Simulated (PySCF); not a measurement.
# One shape, several levels: SiH4S (SMILES [H][Si]([H])([H])S)

Aim: a comparison of 3 runs (PBE0/STO-6G, CCSDT(Q)/STO-6G, UCCSD(T)/STO-6G) of SiH4S. Input form: a Python script.

The calculation is run with PySCF 2.14.0.

2 further runs of the same task are left out: 2 set aside as unsound or not needed.

## 1. The structure to begin with

The species is SiH4S (6 atoms), meant as a singlet with charge 0. SMILES: `[H][Si]([H])([H])S`. The Si1–H4 distance was set to 3.193 Å, away from the relaxed value. At this shape a bond of the SMILES string is far longer than usual.

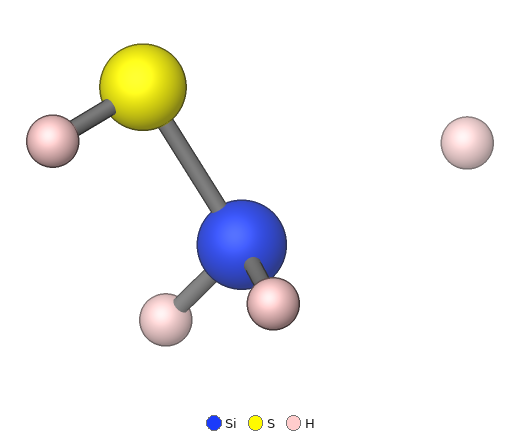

The structure, seen from a chosen angle (silicon blue, sulfur yellow, hydrogen pink).

## 2. The energy at PBE0/STO-6G (run 1)

Input file run.py:

```python
from pyscf import gto, dft

mol = gto.Mole()
mol.atom = '''
Si  -1.484541  -0.007160  -0.106138
S   -1.432031   0.027200   2.039912
H   -2.742561   0.067290   2.233682
H    1.606010  -0.020690  -0.909950
H   -2.188981   1.187980  -0.551718
H   -2.186651  -1.217720  -0.513578
'''
mol.verbose = 3
mol.spin = 0
mol.max_memory = 1860
mol.basis = 'sto-6g'
mol.build()

ks = dft.RKS(mol, xc='pbe0')
ks.grids.level = 5
ks.conv_tol = 1e-10
ks.kernel()
if not ks.converged:
    ks = ks.newton().run(ks.mo_coeff, ks.mo_occ)

e_final = ks.e_tot
print('E = %.10f Eh' % e_final)
```

Command:

```
$ OMP_NUM_THREADS=1 python run.py
```

The program printed:

```text
converged SCF energy = -687.125013014965
E = -687.1250130150 Eh
```

Wall time 4.8 s (1 thread of Arm Neoverse V2, shared host); peak memory 0.21 GiB.

## 3. A single-point energy at CCSDT(Q)/STO-6G (run 2)

Input file start.xyz:

```xyz
6
H4SSi
Si    -1.484541    -0.007160    -0.106138
S     -1.432031     0.027200     2.039912
H     -2.742561     0.067290     2.233682
H      1.606010    -0.020690    -0.909950
H     -2.188981     1.187980    -0.551718
H     -2.186651    -1.217720    -0.513578
```

Input file calc.py:

```python
from pyscf import gto, cc

mol = gto.M(
    atom='start.xyz',
    spin=0,
    charge=0,
    max_memory=1860,
    verbose=3,
    basis='sto-6g',
)

mf = mol.RHF()
mf.conv_tol = 1e-10
mf.kernel()
if not mf.converged:
    mf = mf.newton().run(mf.mo_coeff, mf.mo_occ)

mycc = cc.CCSDT(mf, frozen=10)
mycc.kernel()
e_bracket, e_q = mycc.ccsdt_q()
e_final = mycc.e_tot + e_q
print(f'total energy: {e_final:.8f} hartree')
```

Command:

```
$ OMP_NUM_THREADS=1 python calc.py
```

The program printed:

```text
converged SCF energy = -686.071410256959
_make_eris_incore_RCCSDT

WARN: A large `blksize` is being used, which may cause large memory consumption
      for storing contraction intermediates. If memory is sufficient, consider using
      `pyscf.cc.rccsdt_highm.RCCSDT` instead.

RCCSDT converged
E(RCCSDT) = -686.3150765898046   E_corr = -0.2436663328454394
E_corr(same-spin) = -0.00191626307110293
E_corr(oppo-spin) = -0.241750069774336
_make_eris_incore_RCCSDT
total energy: -686.31497860 hartree
```

It took 1.5 s on 1 thread of Arm Neoverse V2, shared host; peak memory 0.12 GiB.

## 4. The energy at UCCSD(T)/STO-6G (run 3)

Input file job.py:

```python
from pyscf import gto, scf, cc

system = gto.Mole()
system.atom = '''
Si  -1.484541  -0.007160  -0.106138
S   -1.432031   0.027200   2.039912
H   -2.742561   0.067290   2.233682
H    1.606010  -0.020690  -0.909950
H   -2.188981   1.187980  -0.551718
H   -2.186651  -1.217720  -0.513578
'''
system.charge = 0
system.verbose = 3
system.max_memory = 1860
system.basis = 'sto-6g'
system.build()

mf = scf.UHF(system)
mf.conv_tol = 1e-10
mf.kernel()
if not mf.converged:
    mf = mf.newton().run(mf.mo_coeff, mf.mo_occ)
for _ in range(3):
    mo, _, stable, _ = mf.stability(return_status=True)
    if stable:
        break
    mf.kernel(mf.make_rdm1(mo, mf.mo_occ))

mycc = cc.CCSD(mf, frozen=10)
mycc.kernel()
e_t = mycc.ccsd_t()
etot = mycc.e_tot + e_t
print(f'total energy: {etot:.8f} hartree')
```

Command:

```
$ OMP_NUM_THREADS=1 python job.py
```

The program printed:

```text
converged SCF energy = -686.07141025696  <S^2> = 1.1866064e-12  2S+1 = 1
<class 'pyscf.scf.uhf.UHF'> wavefunction has an internal instability
converged SCF energy = -686.236079463441  <S^2> = 0.98681516  2S+1 = 2.2242438
<class 'pyscf.scf.uhf.UHF'> wavefunction is stable in the internal stability analysis
E(UCCSD) = -686.311998471416  E_corr = -0.075919007975145
UCCSD(T) correction = -0.000944627918493896
total energy: -686.31294310 hartree
```

Run time: 0.98 s. Hardware: 1 thread of Arm Neoverse V2, shared host; peak memory 0.12 GiB.

## 5. All runs side by side

```
run            level  integration grid  frozen core orbitals  energy (Eh)  dipole moment (D) of the reference  HOMO energy (eV)  LUMO energy (eV)  wall time
  1      PBE0/STO-6G                 5                     –  -687.125013                                1.92             -3.51             -0.96      4.8 s
  2  CCSDT(Q)/STO-6G                 –                    10  -686.314979                                2.35             -4.63              1.97      1.5 s
  3  UCCSD(T)/STO-6G                 –                    10  -686.312943                                1.48             -6.82              5.74     0.98 s
```

## 6. Outcome

| quantity | value |
| --- | --- |
| run 3: total energy | -686.31294 Eh |
| run 3: dipole moment (Hartree–Fock density) | 1.48 D |
| run 3: HOMO energy (Hartree–Fock orbitals) | -6.82 eV |
| run 3: LUMO energy (Hartree–Fock orbitals) | 5.74 eV |
| run 3: HOMO–LUMO gap (Hartree–Fock orbitals) | 12.55 eV |
| run 3: correlation energy (10 core orbitals frozen) | -76.9 mEh |
| run 3: (T) correction | -0.94 mEh |
| run 3: ⟨S²⟩ of the reference determinant | 0.987 |
| run 3: T1 diagnostic | 0.012 |

In words: In runs 1, 2, 3 the basis is minimal, so the values are rough. In run 1 a closed-shell determinant meets a far-stretched bond, which it describes badly. Spin contamination of the reference: run 3 ⟨S²⟩ = 0.99. Where it is this large, the reference is a mixture of spin states, and values that rest on it are in doubt. All runs together took 7.3 s, the longest 4.8 s.
